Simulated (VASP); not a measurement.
# Band structure of H-terminated Si(111), by element

H-terminated Si(111) as a slab 10 Å thick, a = 3.867 Å in the plane. Computed with PBE in VASP (a plane-wave cutoff of 320 eV and 9 × 9 × 1 k-points). The size of the dots shows how much of each state lies on each element, as shares of the weight projected on atoms.

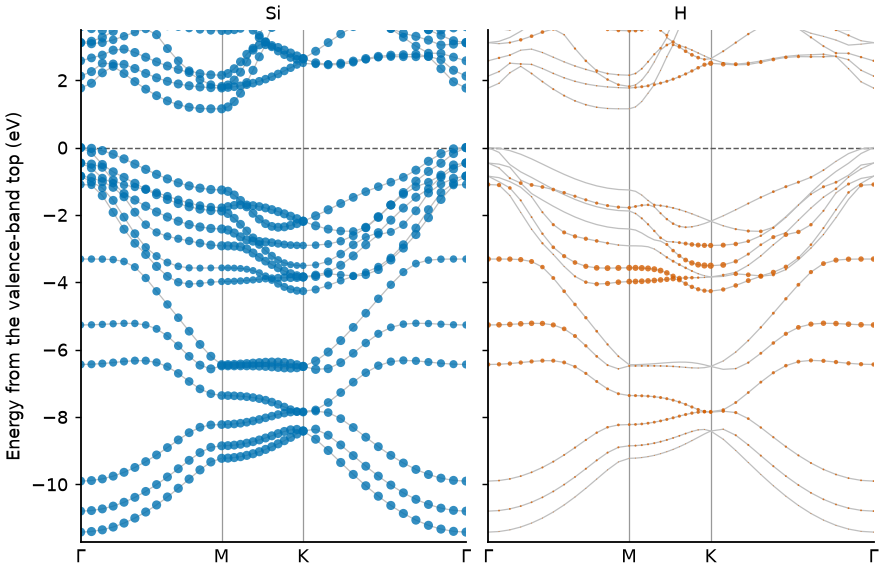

At the valence-band top, at Γ, nearly all of the weight lies on Si. At the conduction-band bottom, at M, nearly all of the weight lies on Si. On the lines shown, the highest filled state is at Γ, the lowest empty one at M. That makes an indirect gap of 1.15 eV. Vertical transitions start at 1.77 eV, at Γ. A slab this thin needn't have the gap of the bulk.

Measured cost: 20 s on 4 MPI ranks of Intel Xeon 6975P-C (Granite Rapids), shared host (VASP, SCF and bands, PBE, Si3H, 8 atoms, k-mesh 9×9×1, cutoff 320 eV).
